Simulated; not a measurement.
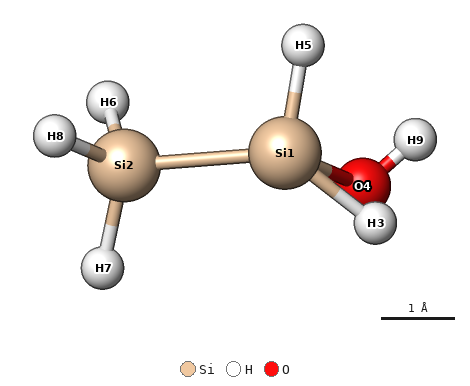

Figure 1. The starting structure (ball-and-stick view, seen at a tilt; atoms are numbered from 1 in the order of the input). Bond lengths as drawn: H–O 0.97 Å, H–Si 1.49 to 1.62 Å, O–Si 1.95 Å and Si–Si 2.36 Å.

# Run report: Si₂H₆O, molecular dynamics (part 1 of 3)

Si₂H₆O, computed with UKS B3LYP/def2-SVP.

It belongs to a series of runs on one base structure; here: dynamics from the highest image of the converged band. Figures and captions count atoms from 1; the log counts them from 0 in places.

Output:
```
Engine: dft, x86_64-unknown-linux-gnu
Functional definition: B3LYP
  parameter a0 = 0.2
  parameter ax = 0.72
  parameter ac = 0.81
  exchange = (1 - a0 - ax)*slater_x + ax*b88_x + a0*exact_x
  correlation = (1 - ac)*vwn_rpa_c + ac*lyp_c
820 factors; integrals over basis functions are off by at most 3.0e-4 eV
mean field evaluation 1: about -17887.6586 eV, gradient 3.4e1 eV
mean field evaluation 2: about -17863.0957 eV, gradient 8.1e1 eV
mean field evaluation 4: about -17892.0091 eV, gradient 3.3e0 eV
mean field evaluation 8: about -17892.0871 eV, gradient 2.9e-2 eV
mean field evaluation 16: about -17891.8932 eV, gradient 1.8e0 eV
mean field -17892.08713185 eV, -657.5220744033 hartree, gradient 4.7e-5 eV, S^2 0.000000; 1 other end points of the search recorded, 0 dependent functions left out
the calculation of the forces begins
reference -17892.08738469 eV, -657.5220836950 hartree; 21, 21 occupied and 59, 59 virtual orbitals, 820 factors
md step     0: t =     0.00 fs  T =   300.0 K  F+E_penalty+E_count = -17892.08713185 eV  E_kin = 0.271446 eV  conserved = -17891.81568585 eV  (32 SCF iters)
these checks for a lower state are left out or cut short: starts, cluster_reference, orbital_swaps, neighbouring_geometries, increment
820 factors; integrals over basis functions are off by at most 2.9e-4 eV
mean field -17892.08213916 eV, -657.5218909253 hartree, gradient 2.1e-5 eV, S^2 0.000000; 0 other end points of the search recorded, 0 dependent functions left out
the calculation of the forces begins
reference -17892.08239139 eV, -657.5219001944 hartree; 21, 21 occupied and 59, 59 virtual orbitals, 820 factors
md step     1: t =     0.50 fs  T =   294.6 K  F+E_penalty+E_count = -17892.08213916 eV  E_kin = 0.266555 eV  conserved = -17891.81558419 eV  (26 SCF iters)
[... from here on the SCF iterations and repeated set-up lines of each step are left out, up to the last step ...]
md step     2: t =     1.00 fs  T =   279.9 K  F+E_penalty+E_count = -17892.06855484 eV  E_kin = 0.253241 eV  conserved = -17891.81531359 eV  (27 SCF iters)
md step     3: t =     1.50 fs  T =   260.3 K  F+E_penalty+E_count = -17892.05053273 eV  E_kin = 0.235542 eV  conserved = -17891.81499044 eV  (27 SCF iters)
md step     4: t =     2.00 fs  T =   241.2 K  F+E_penalty+E_count = -17892.03301080 eV  E_kin = 0.218243 eV  conserved = -17891.81476825 eV  (27 SCF iters)
md step     5: t =     2.50 fs  T =   226.2 K  F+E_penalty+E_count = -17892.01941659 eV  E_kin = 0.204684 eV  conserved = -17891.81473260 eV  (27 SCF iters)
md step     6: t =     3.00 fs  T =   216.1 K  F+E_penalty+E_count = -17892.01038903 eV  E_kin = 0.195546 eV  conserved = -17891.81484258 eV  (27 SCF iters)
md step     7: t =     3.50 fs  T =   209.3 K  F+E_penalty+E_count = -17892.00436096 eV  E_kin = 0.189386 eV  conserved = -17891.81497507 eV  (27 SCF iters)
md step     8: t =     4.00 fs  T =   203.7 K  F+E_penalty+E_count = -17891.99936370 eV  E_kin = 0.184338 eV  conserved = -17891.81502595 eV  (27 SCF iters)
md step     9: t =     4.50 fs  T =   198.5 K  F+E_penalty+E_count = -17891.99461811 eV  E_kin = 0.179651 eV  conserved = -17891.81496701 eV  (26 SCF iters)
md step    10: t =     5.00 fs  T =   194.7 K  F+E_penalty+E_count = -17891.99101760 eV  E_kin = 0.176182 eV  conserved = -17891.81483602 eV  (27 SCF iters)
md step    11: t =     5.50 fs  T =   194.4 K  F+E_penalty+E_count = -17891.99058883 eV  E_kin = 0.175892 eV  conserved = -17891.81469679 eV  (27 SCF iters)
md step    12: t =     6.00 fs  T =   200.0 K  F+E_penalty+E_count = -17891.99552233 eV  E_kin = 0.180919 eV  conserved = -17891.81460289 eV  (27 SCF iters)
md step    13: t =     6.50 fs  T =   213.0 K  F+E_penalty+E_count = -17892.00730918 eV  E_kin = 0.192721 eV  conserved = -17891.81458785 eV  (27 SCF iters)
md step    14: t =     7.00 fs  T =   233.8 K  F+E_penalty+E_count = -17892.02621586 eV  E_kin = 0.211555 eV  conserved = -17891.81466045 eV  (28 SCF iters)
md step    15: t =     7.50 fs  T =   261.2 K  F+E_penalty+E_count = -17892.05115668 eV  E_kin = 0.236347 eV  conserved = -17891.81480986 eV  (27 SCF iters)
md step    16: t =     8.00 fs  T =   292.8 K  F+E_penalty+E_count = -17892.07992527 eV  E_kin = 0.264919 eV  conserved = -17891.81500663 eV  (28 SCF iters)
md step    17: t =     8.50 fs  T =   325.5 K  F+E_penalty+E_count = -17892.10973358 eV  E_kin = 0.294518 eV  conserved = -17891.81521531 eV  (27 SCF iters)
md step    18: t =     9.00 fs  T =   356.4 K  F+E_penalty+E_count = -17892.13788124 eV  E_kin = 0.322470 eV  conserved = -17891.81541117 eV  (27 SCF iters)
md step    19: t =     9.50 fs  T =   383.1 K  F+E_penalty+E_count = -17892.16223515 eV  E_kin = 0.346626 eV  conserved = -17891.81560937 eV  (27 SCF iters)
md step    20: t =    10.00 fs  T =   403.7 K  F+E_penalty+E_count = -17892.18114052 eV  E_kin = 0.365293 eV  conserved = -17891.81584782 eV  (27 SCF iters)
md step    21: t =    10.50 fs  T =   416.6 K  F+E_penalty+E_count = -17892.19299334 eV  E_kin = 0.376903 eV  conserved = -17891.81609038 eV  (27 SCF iters)
md step    22: t =    11.00 fs  T =   420.9 K  F+E_penalty+E_count = -17892.19688173 eV  E_kin = 0.380796 eV  conserved = -17891.81608528 eV  (27 SCF iters)
md step    23: t =    11.50 fs  T =   420.6 K  F+E_penalty+E_count = -17892.19603976 eV  E_kin = 0.380591 eV  conserved = -17891.81544916 eV  (27 SCF iters)
md step    24: t =    12.00 fs  T =   429.1 K  F+E_penalty+E_count = -17892.20247130 eV  E_kin = 0.388250 eV  conserved = -17891.81422122 eV  (27 SCF iters)
md step    25: t =    12.50 fs  T =   466.1 K  F+E_penalty+E_count = -17892.23511081 eV  E_kin = 0.421752 eV  conserved = -17891.81335838 eV  (26 SCF iters)
md step    26: t =    13.00 fs  T =   543.7 K  F+E_penalty+E_count = -17892.30592986 eV  E_kin = 0.491932 eV  conserved = -17891.81399768 eV  (27 SCF iters)
md step    27: t =    13.50 fs  T =   650.8 K  F+E_penalty+E_count = -17892.40486229 eV  E_kin = 0.588895 eV  conserved = -17891.81596729 eV  (27 SCF iters)
md step    28: t =    14.00 fs  T =   757.0 K  F+E_penalty+E_count = -17892.50280804 eV  E_kin = 0.684951 eV  conserved = -17891.81785724 eV  (26 SCF iters)
md step    29: t =    14.50 fs  T =   832.1 K  F+E_penalty+E_count = -17892.57145133 eV  E_kin = 0.752869 eV  conserved = -17891.81858281 eV  (26 SCF iters)
md step    30: t =    15.00 fs  T =   863.2 K  F+E_penalty+E_count = -17892.59914608 eV  E_kin = 0.781004 eV  conserved = -17891.81814195 eV  (27 SCF iters)
md step    31: t =    15.50 fs  T =   856.2 K  F+E_penalty+E_count = -17892.59182109 eV  E_kin = 0.774711 eV  conserved = -17891.81711011 eV  (27 SCF iters)
md step    32: t =    16.00 fs  T =   827.7 K  F+E_penalty+E_count = -17892.56497527 eV  E_kin = 0.748960 eV  conserved = -17891.81601532 eV  (28 SCF iters)
md step    33: t =    16.50 fs  T =   796.4 K  F+E_penalty+E_count = -17892.53570781 eV  E_kin = 0.720582 eV  conserved = -17891.81512562 eV  (27 SCF iters)
md step    34: t =    17.00 fs  T =   777.9 K  F+E_penalty+E_count = -17892.51833458 eV  E_kin = 0.703825 eV  conserved = -17891.81450947 eV  (27 SCF iters)
md step    35: t =    17.50 fs  T =   783.4 K  F+E_penalty+E_count = -17892.52301609 eV  E_kin = 0.708857 eV  conserved = -17891.81415923 eV  (27 SCF iters)
md step    36: t =    18.00 fs  T =   819.6 K  F+E_penalty+E_count = -17892.55563831 eV  E_kin = 0.741547 eV  conserved = -17891.81409106 eV  (27 SCF iters)
md step    37: t =    18.50 fs  T =   887.5 K  F+E_penalty+E_count = -17892.61741712 eV  E_kin = 0.803018 eV  conserved = -17891.81439878 eV  (27 SCF iters)
md step    38: t =    19.00 fs  T =   981.6 K  F+E_penalty+E_count = -17892.70342457 eV  E_kin = 0.888192 eV  conserved = -17891.81523227 eV  (27 SCF iters)
md step    39: t =    19.50 fs  T =  1087.3 K  F+E_penalty+E_count = -17892.80047281 eV  E_kin = 0.983824 eV  conserved = -17891.81664906 eV  (27 SCF iters)
md step    40: t =    20.00 fs  T =  1180.7 K  F+E_penalty+E_count = -17892.88665837 eV  E_kin = 1.068316 eV  conserved = -17891.81834205 eV  (27 SCF iters)
md step    41: t =    20.50 fs  T =  1234.7 K  F+E_penalty+E_count = -17892.93656178 eV  E_kin = 1.117164 eV  conserved = -17891.81939810 eV  (27 SCF iters)
md step    42: t =    21.00 fs  T =  1233.9 K  F+E_penalty+E_count = -17892.93506744 eV  E_kin = 1.116485 eV  conserved = -17891.81858271 eV  (27 SCF iters)
md step    43: t =    21.50 fs  T =  1192.2 K  F+E_penalty+E_count = -17892.89446333 eV  E_kin = 1.078747 eV  conserved = -17891.81571612 eV  (27 SCF iters)
md step    44: t =    22.00 fs  T =  1151.8 K  F+E_penalty+E_count = -17892.85516077 eV  E_kin = 1.042135 eV  conserved = -17891.81302536 eV  (32 SCF iters)
md step    45: t =    22.50 fs  T =  1150.3 K  F+E_penalty+E_count = -17892.85413264 eV  E_kin = 1.040825 eV  conserved = -17891.81330768 eV  (27 SCF iters)
md step    46: t =    23.00 fs  T =  1184.3 K  F+E_penalty+E_count = -17892.88768576 eV  E_kin = 1.071534 eV  conserved = -17891.81615203 eV  (27 SCF iters)
md step    47: t =    23.50 fs  T =  1213.5 K  F+E_penalty+E_count = -17892.91661766 eV  E_kin = 1.097994 eV  conserved = -17891.81862396 eV  (27 SCF iters)
md step    48: t =    24.00 fs  T =  1200.7 K  F+E_penalty+E_count = -17892.90549032 eV  E_kin = 1.086414 eV  conserved = -17891.81907603 eV  (27 SCF iters)
md step    49: t =    24.50 fs  T =  1137.2 K  F+E_penalty+E_count = -17892.84695920 eV  E_kin = 1.028970 eV  conserved = -17891.81798888 eV  (26 SCF iters)
md step    50: t =    25.00 fs  T =  1039.3 K  F+E_penalty+E_count = -17892.75681771 eV  E_kin = 0.940376 eV  conserved = -17891.81644172 eV  (26 SCF iters)
md step    51: t =    25.50 fs  T =   932.4 K  F+E_penalty+E_count = -17892.65879277 eV  E_kin = 0.843682 eV  conserved = -17891.81511079 eV  (26 SCF iters)
md step    52: t =    26.00 fs  T =   839.7 K  F+E_penalty+E_count = -17892.57402940 eV  E_kin = 0.759821 eV  conserved = -17891.81420808 eV  (26 SCF iters)
md step    53: t =    26.50 fs  T =   777.5 K  F+E_penalty+E_count = -17892.51725266 eV  E_kin = 0.703528 eV  conserved = -17891.81372450 eV  (27 SCF iters)
md step    54: t =    27.00 fs  T =   754.6 K  F+E_penalty+E_count = -17892.49643476 eV  E_kin = 0.682804 eV  conserved = -17891.81363109 eV  (26 SCF iters)
md step    55: t =    27.50 fs  T =   772.6 K  F+E_penalty+E_count = -17892.51299643 eV  E_kin = 0.699023 eV  conserved = -17891.81397372 eV  (26 SCF iters)
md step    56: t =    28.00 fs  T =   824.7 K  F+E_penalty+E_count = -17892.56109526 eV  E_kin = 0.746228 eV  conserved = -17891.81486710 eV  (26 SCF iters)
md step    57: t =    28.50 fs  T =   894.9 K  F+E_penalty+E_count = -17892.62613819 eV  E_kin = 0.809759 eV  conserved = -17891.81637961 eV  (27 SCF iters)
md step    58: t =    29.00 fs  T =   957.2 K  F+E_penalty+E_count = -17892.68435723 eV  E_kin = 0.866066 eV  conserved = -17891.81829086 eV  (26 SCF iters)
md step    59: t =    29.50 fs  T =   980.7 K  F+E_penalty+E_count = -17892.70711183 eV  E_kin = 0.887339 eV  conserved = -17891.81977304 eV  (25 SCF iters)
md step    60: t =    30.00 fs  T =   944.7 K  F+E_penalty+E_count = -17892.67415423 eV  E_kin = 0.854764 eV  conserved = -17891.81939029 eV  (27 SCF iters)
md step    61: t =    30.50 fs  T =   859.9 K  F+E_penalty+E_count = -17892.59430618 eV  E_kin = 0.778012 eV  conserved = -17891.81629434 eV  (26 SCF iters)
md step    62: t =    31.00 fs  T =   776.3 K  F+E_penalty+E_count = -17892.51484456 eV  E_kin = 0.702434 eV  conserved = -17891.81241041 eV  (26 SCF iters)
md step    63: t =    31.50 fs  T =   751.4 K  F+E_penalty+E_count = -17892.49161294 eV  E_kin = 0.679918 eV  conserved = -17891.81169463 eV  (26 SCF iters)
md step    64: t =    32.00 fs  T =   795.5 K  F+E_penalty+E_count = -17892.53472331 eV  E_kin = 0.719779 eV  conserved = -17891.81494466 eV  (26 SCF iters)
md step    65: t =    32.50 fs  T =   861.3 K  F+E_penalty+E_count = -17892.59787744 eV  E_kin = 0.779278 eV  conserved = -17891.81859993 eV  (26 SCF iters)
md step    66: t =    33.00 fs  T =   891.4 K  F+E_penalty+E_count = -17892.62637025 eV  E_kin = 0.806540 eV  conserved = -17891.81983048 eV  (27 SCF iters)
md step    67: t =    33.50 fs  T =   861.9 K  F+E_penalty+E_count = -17892.59869964 eV  E_kin = 0.779856 eV  conserved = -17891.81884350 eV  (27 SCF iters)
md step    68: t =    34.00 fs  T =   784.6 K  F+E_penalty+E_count = -17892.52695436 eV  E_kin = 0.709932 eV  conserved = -17891.81702201 eV  (28 SCF iters)
md step    69: t =    34.50 fs  T =   687.9 K  F+E_penalty+E_count = -17892.43778656 eV  E_kin = 0.622461 eV  conserved = -17891.81532577 eV  (28 SCF iters)
md step    70: t =    35.00 fs  T =   600.5 K  F+E_penalty+E_count = -17892.35745184 eV  E_kin = 0.543350 eV  conserved = -17891.81410204 eV  (26 SCF iters)
md step    71: t =    35.50 fs  T =   543.9 K  F+E_penalty+E_count = -17892.30550773 eV  E_kin = 0.492104 eV  conserved = -17891.81340413 eV  (26 SCF iters)
md step    72: t =    36.00 fs  T =   530.5 K  F+E_penalty+E_count = -17892.29325841 eV  E_kin = 0.480020 eV  conserved = -17891.81323858 eV  (27 SCF iters)
md step    73: t =    36.50 fs  T =   563.3 K  F+E_penalty+E_count = -17892.32330100 eV  E_kin = 0.509647 eV  conserved = -17891.81365357 eV  (26 SCF iters)
md step    74: t =    37.00 fs  T =   634.4 K  F+E_penalty+E_count = -17892.38876507 eV  E_kin = 0.574051 eV  conserved = -17891.81471435 eV  (26 SCF iters)
md step    75: t =    37.50 fs  T =   725.2 K  F+E_penalty+E_count = -17892.47260013 eV  E_kin = 0.656205 eV  conserved = -17891.81639487 eV  (26 SCF iters)
md step    76: t =    38.00 fs  T =   807.1 K  F+E_penalty+E_count = -17892.54860463 eV  E_kin = 0.730237 eV  conserved = -17891.81836784 eV  (26 SCF iters)
md step    77: t =    38.50 fs  T =   848.4 K  F+E_penalty+E_count = -17892.58734312 eV  E_kin = 0.767616 eV  conserved = -17891.81972716 eV  (26 SCF iters)
md step    78: t =    39.00 fs  T =   830.5 K  F+E_penalty+E_count = -17892.57048139 eV  E_kin = 0.751419 eV  conserved = -17891.81906219 eV  (26 SCF iters)
md step    79: t =    39.50 fs  T =   768.1 K  F+E_penalty+E_count = -17892.51076132 eV  E_kin = 0.694980 eV  conserved = -17891.81578179 eV  (26 SCF iters)
md step    80: t =    40.00 fs  T =   713.3 K  F+E_penalty+E_count = -17892.45754860 eV  E_kin = 0.645399 eV  conserved = -17891.81214996 eV  (26 SCF iters)
md step    81: t =    40.50 fs  T =   719.2 K  F+E_penalty+E_count = -17892.46270088 eV  E_kin = 0.650731 eV  conserved = -17891.81196958 eV  (25 SCF iters)
md step    82: t =    41.00 fs  T =   788.5 K  F+E_penalty+E_count = -17892.52887321 eV  E_kin = 0.713421 eV  conserved = -17891.81545210 eV  (27 SCF iters)
md step    83: t =    41.50 fs  T =   870.6 K  F+E_penalty+E_count = -17892.60666567 eV  E_kin = 0.787746 eV  conserved = -17891.81891986 eV  (27 SCF iters)
md step    84: t =    42.00 fs  T =   911.2 K  F+E_penalty+E_count = -17892.64433955 eV  E_kin = 0.824444 eV  conserved = -17891.81989549 eV  (27 SCF iters)
md step    85: t =    42.50 fs  T =   890.6 K  F+E_penalty+E_count = -17892.62463385 eV  E_kin = 0.805837 eV  conserved = -17891.81879638 eV  (27 SCF iters)
md step    86: t =    43.00 fs  T =   823.2 K  F+E_penalty+E_count = -17892.56183932 eV  E_kin = 0.744854 eV  conserved = -17891.81698492 eV  (28 SCF iters)
md step    87: t =    43.50 fs  T =   737.6 K  F+E_penalty+E_count = -17892.48279370 eV  E_kin = 0.667437 eV  conserved = -17891.81535687 eV  (26 SCF iters)
md step    88: t =    44.00 fs  T =   661.6 K  F+E_penalty+E_count = -17892.41284607 eV  E_kin = 0.598616 eV  conserved = -17891.81423005 eV  (27 SCF iters)
md step    89: t =    44.50 fs  T =   615.0 K  F+E_penalty+E_count = -17892.37011642 eV  E_kin = 0.556482 eV  conserved = -17891.81363413 eV  (28 SCF iters)
md step    90: t =    45.00 fs  T =   608.8 K  F+E_penalty+E_count = -17892.36440318 eV  E_kin = 0.550877 eV  conserved = -17891.81352589 eV  (27 SCF iters)
md step    91: t =    45.50 fs  T =   645.0 K  F+E_penalty+E_count = -17892.39753393 eV  E_kin = 0.583653 eV  conserved = -17891.81388106 eV  (33 SCF iters)
md step    92: t =    46.00 fs  T =   717.2 K  F+E_penalty+E_count = -17892.46368125 eV  E_kin = 0.648971 eV  conserved = -17891.81471069 eV  (28 SCF iters)
md step    93: t =    46.50 fs  T =   810.5 K  F+E_penalty+E_count = -17892.54935500 eV  E_kin = 0.733339 eV  conserved = -17891.81601633 eV  (27 SCF iters)
md step    94: t =    47.00 fs  T =   902.0 K  F+E_penalty+E_count = -17892.63376727 eV  E_kin = 0.816107 eV  conserved = -17891.81766040 eV  (27 SCF iters)
md step    95: t =    47.50 fs  T =   964.3 K  F+E_penalty+E_count = -17892.69160728 eV  E_kin = 0.872483 eV  conserved = -17891.81912434 eV  (26 SCF iters)
md step    96: t =    48.00 fs  T =   975.0 K  F+E_penalty+E_count = -17892.70156688 eV  E_kin = 0.882206 eV  conserved = -17891.81936041 eV  (27 SCF iters)
md step    97: t =    48.50 fs  T =   933.3 K  F+E_penalty+E_count = -17892.66182404 eV  E_kin = 0.844452 eV  conserved = -17891.81737227 eV  (27 SCF iters)
md step    98: t =    49.00 fs  T =   871.8 K  F+E_penalty+E_count = -17892.60274607 eV  E_kin = 0.788845 eV  conserved = -17891.81390066 eV  (27 SCF iters)
md step    99: t =    49.50 fs  T =   842.0 K  F+E_penalty+E_count = -17892.57394451 eV  E_kin = 0.761893 eV  conserved = -17891.81205171 eV  (27 SCF iters)
md step   100: t =    50.00 fs  T =   869.8 K  F+E_penalty+E_count = -17892.60097495 eV  E_kin = 0.787056 eV  conserved = -17891.81391920 eV  (28 SCF iters)
md step   101: t =    50.50 fs  T =   928.5 K  F+E_penalty+E_count = -17892.65765977 eV  E_kin = 0.840151 eV  conserved = -17891.81750911 eV  (28 SCF iters)
md step   102: t =    51.00 fs  T =   964.8 K  F+E_penalty+E_count = -17892.69257859 eV  E_kin = 0.872964 eV  conserved = -17891.81961418 eV  (28 SCF iters)
md step   103: t =    51.50 fs  T =   944.1 K  F+E_penalty+E_count = -17892.67363739 eV  E_kin = 0.854262 eV  conserved = -17891.81937535 eV  (28 SCF iters)
md step   104: t =    52.00 fs  T =   867.4 K  F+E_penalty+E_count = -17892.60261416 eV  E_kin = 0.784816 eV  conserved = -17891.81779812 eV  (27 SCF iters)
md step   105: t =    52.50 fs  T =   758.6 K  F+E_penalty+E_count = -17892.50237519 eV  E_kin = 0.686359 eV  conserved = -17891.81601640 eV  (28 SCF iters)
md step   106: t =    53.00 fs  T =   647.1 K  F+E_penalty+E_count = -17892.40016760 eV  E_kin = 0.585538 eV  conserved = -17891.81462915 eV  (28 SCF iters)
md step   107: t =    53.50 fs  T =   557.1 K  F+E_penalty+E_count = -17892.31789491 eV  E_kin = 0.504085 eV  conserved = -17891.81381021 eV  (28 SCF iters)
md step   108: t =    54.00 fs  T =   503.2 K  F+E_penalty+E_count = -17892.26880026 eV  E_kin = 0.455261 eV  conserved = -17891.81353878 eV  (28 SCF iters)
md step   109: t =    54.50 fs  T =   490.3 K  F+E_penalty+E_count = -17892.25736376 eV  E_kin = 0.443611 eV  conserved = -17891.81375291 eV  (28 SCF iters)
md step   110: t =    55.00 fs  T =   514.7 K  F+E_penalty+E_count = -17892.28009476 eV  E_kin = 0.465671 eV  conserved = -17891.81442336 eV  (28 SCF iters)
md step   111: t =    55.50 fs  T =   564.2 K  F+E_penalty+E_count = -17892.32606412 eV  E_kin = 0.510506 eV  conserved = -17891.81555849 eV  (28 SCF iters)
md step   112: t =    56.00 fs  T =   618.9 K  F+E_penalty+E_count = -17892.37711809 eV  E_kin = 0.560002 eV  conserved = -17891.81711578 eV  (28 SCF iters)
md step   113: t =    56.50 fs  T =   652.5 K  F+E_penalty+E_count = -17892.40921102 eV  E_kin = 0.590435 eV  conserved = -17891.81877615 eV  (28 SCF iters)
md step   114: t =    57.00 fs  T =   639.4 K  F+E_penalty+E_count = -17892.39816871 eV  E_kin = 0.578499 eV  conserved = -17891.81967011 eV  (28 SCF iters)
```

Time and hardware: the B3LYP/def2-SVP dynamics run behind this (9 atoms in its input) took 3.6 min of wall time on 2 threads of Intel Xeon 6975P-C (Granite Rapids), with a peak memory of 0.22 GiB. The command was `dft run input.yaml --threads 2 --pin off --max-ram 3072MiB --backend cpu --events-out ev --progress --plain --runs-dir out`. The host was shared with other jobs. The program was a development build.
